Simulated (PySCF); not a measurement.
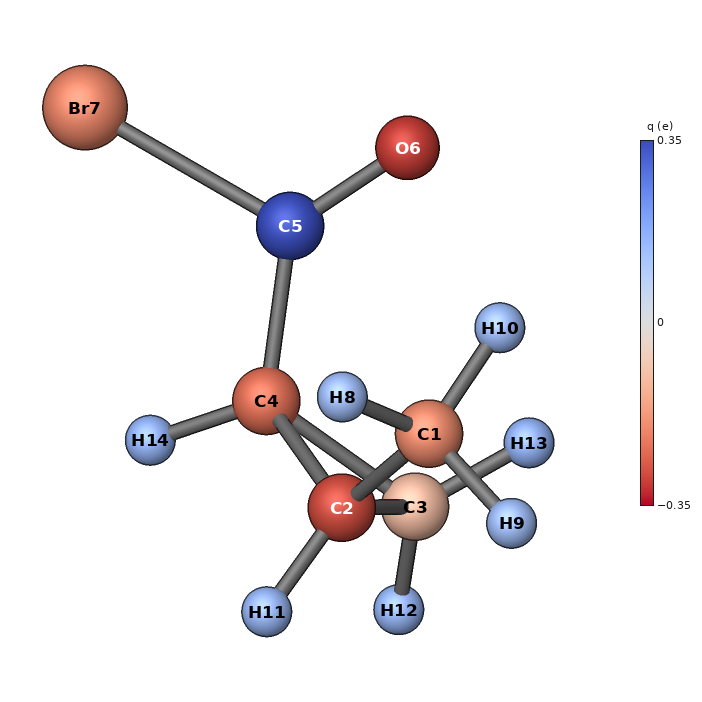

Atoms are coloured by their Mulliken charges. The geometry was computed by an optimisation with GFN2-xTB. No frequency run is at hand to confirm it as a minimum. Level of theory: PBE0/pcSseg-1, gas phase (PySCF 2.14.0).

Which atom carries the highest charge (most positive or least negative)?

Answer. C5 (0.34 e).

And the lowest?

Answer. O6 (−0.30 e).

List the Mulliken charges.

```
atom  value (e)
  C1      −0.19
  C2      −0.28
  C3      −0.10
  C4      −0.23
  C5       0.34
  O6      −0.30
 Br7      −0.20
  H8       0.13
  H9       0.13
 H10       0.13
 H11       0.14
 H12       0.14
 H13       0.15
 H14       0.15
```

Mulliken values depend strongly on the basis set and can even reverse the polarity of a bond. The geometry is semi-empirical. Around Br such bond lengths and angles can be off by a tenth of an ångström or more and by several degrees, and values that hang on the shape move with them.

The PBE0/pcSseg-1 NMR shielding run behind this (14 atoms in its input) took 24 s (wall time) on one thread of Arm Neoverse V1, with a peak memory of 0.77 GiB. The host was shared, so the time is rough.
